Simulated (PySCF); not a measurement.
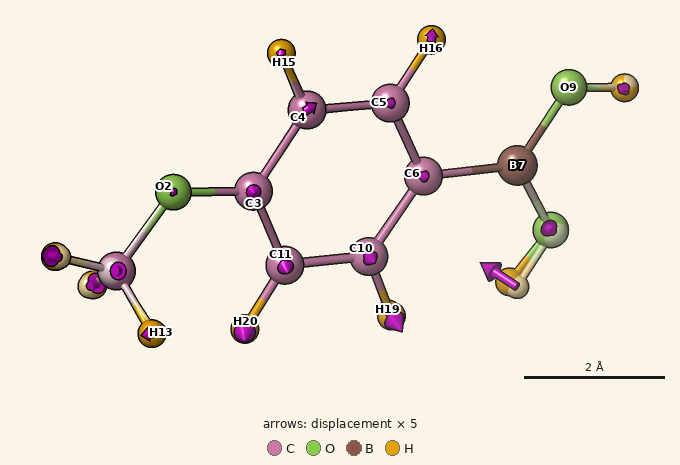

A relaxation of C$_{7}$H$_{9}$BO$_{3}$. The starting structure is drawn faded, the final one solid; purple arrows show the displacements, magnified 5 times. The two geometries are superimposed by the best rigid fit.

A ball-and-stick model, seen at a tilt.

The start comes from GFN2-xTB. Its atoms were then displaced at random by about 0.01 Å.

Method: PySCF 2.14.0, density-fitted response routines, PBE0-D3(BJ)/def2-SVP geometry optimisation, gas phase. 

**What did the optimiser do to the structure, and how much energy did it gain?**

Over 8 geometry steps the energy falls by 0.223 eV. The atom that moves furthest after the best rigid fit is an H atom (0.14 Å). By element the largest moves are H 0.14 Å, C 0.06 Å, O 0.06 Å, B 0.01 Å. Among the contacts that change: C–H 1.043 → 1.097 Å, C–C 1.357 → 1.403 Å, C–O 1.376 → 1.346 Å, C–H 1.068 → 1.093 Å. Bond angles that change, for instance: B–O–H 117.3° → 113.3°, C–C–H 121.7° → 118.2°, C–C–H 118.6° → 121.7°.

The PBE0-D3(BJ)/def2-SVP geometry optimisation behind this (20 atoms in its input) took 2.9 min of wall time on one thread of Arm Neoverse V2, with a peak memory of 0.87 GiB. The host was shared with other jobs, which can slow a run.
